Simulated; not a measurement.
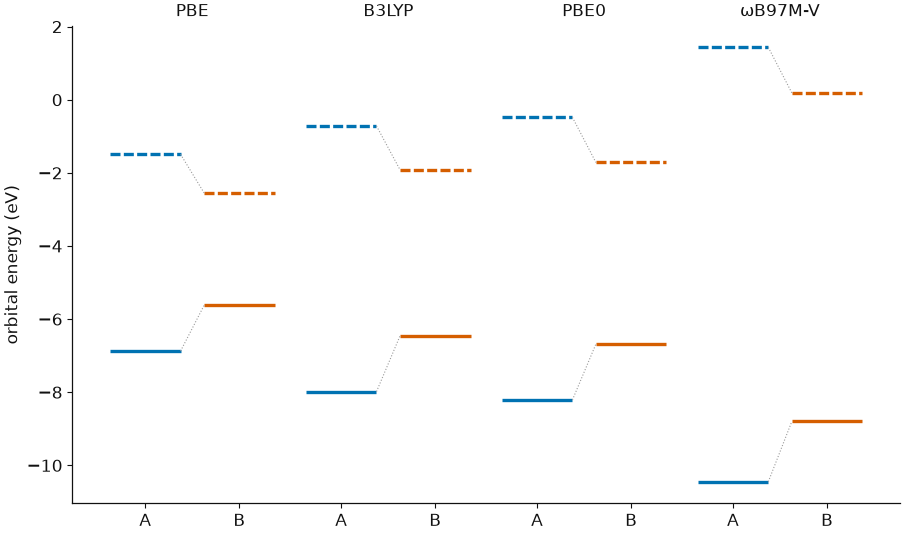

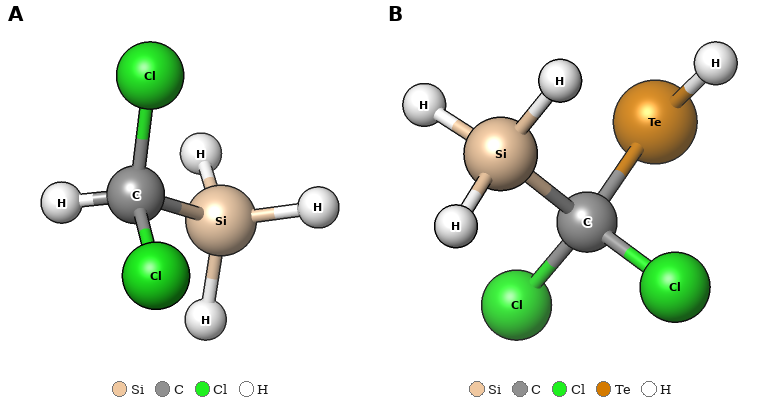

One change: A, CH₄Cl₂Si (SMILES [SiH3]C(Cl)Cl), becomes B, CH₄Cl₂SiTe (SMILES [SiH3]C(Cl)(Cl)[TeH]). H on C is replaced by TeH. HOMO (solid) and LUMO (dashed) computed in def2-TZVPP at PBE0-D4/def2-TZVP geometries, both minima by their frequencies, gas phase. Empty levels above zero depend strongly on the basis.

What does the change do to HOMO and LUMO?

PBE: the HOMO rises by 1.25 eV, the LUMO falls by 1.06 eV, and the separation goes from 5.38 to 3.07 eV. B3LYP: the HOMO rises by 1.52 eV, the LUMO falls by 1.20 eV, and the separation goes from 7.26 to 4.54 eV. PBE0: the HOMO rises by 1.53 eV, the LUMO falls by 1.23 eV, and the separation goes from 7.73 to 4.97 eV. ωB97M-V: the HOMO rises by 1.65 eV, the LUMO falls by 1.24 eV, and the separation goes from 11.88 to 8.99 eV.

Do the functionals agree on the effect?

They agree on the direction for both levels; the HOMO shift lies between 1.25 and 1.65 eV and the LUMO shift between −1.24 and −1.06 eV, while the separations themselves differ by up to 6.5 eV between functionals.

Note: core potentials past krypton; spin-orbit coupling is left out, and with Te it can shift these values.
